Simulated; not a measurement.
# Glassy 54SiO₂-34B₂O₃-6CaO-6Na₂O (mol %): density of states

Glassy 54SiO₂-34B₂O₃-6CaO-6Na₂O (mol %). The cell has 127 atoms. It was melted and quenched with a classical force field, then relaxed with the functional used here. An LDA calculation by the program (a plane-wave cutoff of 420 eV and the Γ point alone). The curves show what each element contributes.

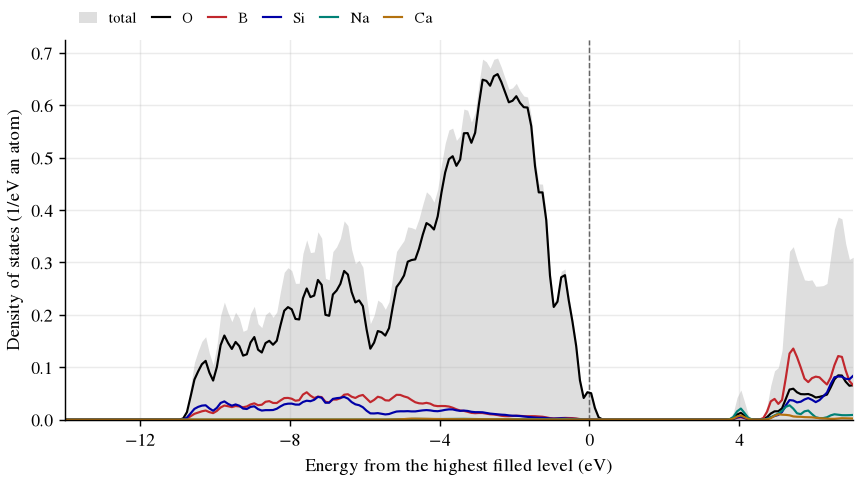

The gap between the highest filled and the lowest empty level is 4.0 eV. Only the Γ point was run; other k-points may narrow this a little. The uppermost 1.5 eV of filled states are almost all O p. Above the gap the curves fall short of the total, since atomic orbitals describe the empty states only in part. The lone peak at 4.0 eV is a single level: the Γ point catches only the bottom of that band, and more k-points would fill the empty stretch above it. Gaps from LDA are as a rule too small. This cell is one sample of the disorder; single levels at the edges of the gap, and with them its width, differ from sample to sample.

Run time: 34 s on 4 threads of Arm Neoverse V1, shared host (SCF and DOS, LDA, Na4Ca2Si19B24O78, 127 atoms, k-mesh 1×1×1, cutoff 420 eV).
